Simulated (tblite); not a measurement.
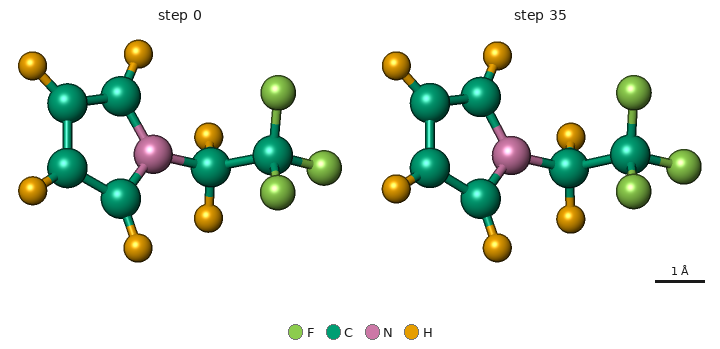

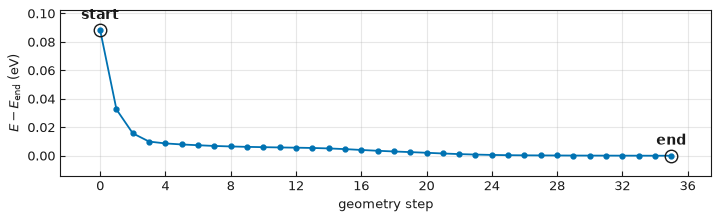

First and last geometry of a relaxation of C6H6F3N, with the history of the run. A ball-and-stick model, seen at a tilt.

Theory: tblite 0.8.0, GFN2-xTB geometry optimisation, gas phase. 

Q: Read the history and describe the run.

A: It converged. After 35 geometry steps the energy has fallen by 0.088 eV. The largest moves after the best rigid fit, 0.098 Å, are those of F and H atoms. Largest moves by element: H 0.098 Å, F 0.097 Å, N 0.083 Å, C 0.066 Å. Near-neighbour distances that change, for instance: C–C 1.500 → 1.535 Å, C–C 1.386 → 1.364 Å, C–N 1.443 → 1.428 Å, C–H 1.086 → 1.072 Å. Bond angles that change, for instance: N–C–H 107.6° → 110.6°, C–C–H 110.2° → 107.2°, H–C–H 106.9° → 109.4°. Cost: 0.35 s on 1 thread of Arm Neoverse N1, on a shared host.

```json
{"step": "0", "E − E(0), eV": "0.0000"}
{"step": "1", "E − E(0), eV": "-0.0558"}
{"step": "2", "E − E(0), eV": "-0.0726"}
{"step": "3", "E − E(0), eV": "-0.0784"}
{"step": "4", "E − E(0), eV": "-0.0797"}
{"step": "5", "E − E(0), eV": "-0.0804"}
{"step": "6", "E − E(0), eV": "-0.0809"}
{"step": "7", "E − E(0), eV": "-0.0814"}
{"step": "8", "E − E(0), eV": "-0.0818"}
{"step": "9", "E − E(0), eV": "-0.0821"}
{"step": "10", "E − E(0), eV": "-0.0823"}
{"step": "11", "E − E(0), eV": "-0.0825"}
{"step": "13", "E − E(0), eV": "-0.0829"}
{"step": "14", "E − E(0), eV": "-0.0832"}
{"step": "15", "E − E(0), eV": "-0.0837"}
{"step": "17", "E − E(0), eV": "-0.0848"}
{"step": "18", "E − E(0), eV": "-0.0853"}
{"step": "19", "E − E(0), eV": "-0.0858"}
{"step": "21", "E − E(0), eV": "-0.0867"}
{"step": "22", "E − E(0), eV": "-0.0872"}
{"step": "23", "E − E(0), eV": "-0.0875"}
{"step": "24", "E − E(0), eV": "-0.0878"}
{"step": "26", "E − E(0), eV": "-0.0880"}
{"step": "27", "E − E(0), eV": "-0.0881"}
{"step": "28", "E − E(0), eV": "-0.0881"}
{"step": "30", "E − E(0), eV": "-0.0882"}
{"step": "31", "E − E(0), eV": "-0.0882"}
{"step": "32", "E − E(0), eV": "-0.0883"}
{"step": "34", "E − E(0), eV": "-0.0883"}
{"step": "35", "E − E(0), eV": "-0.0883"}
```
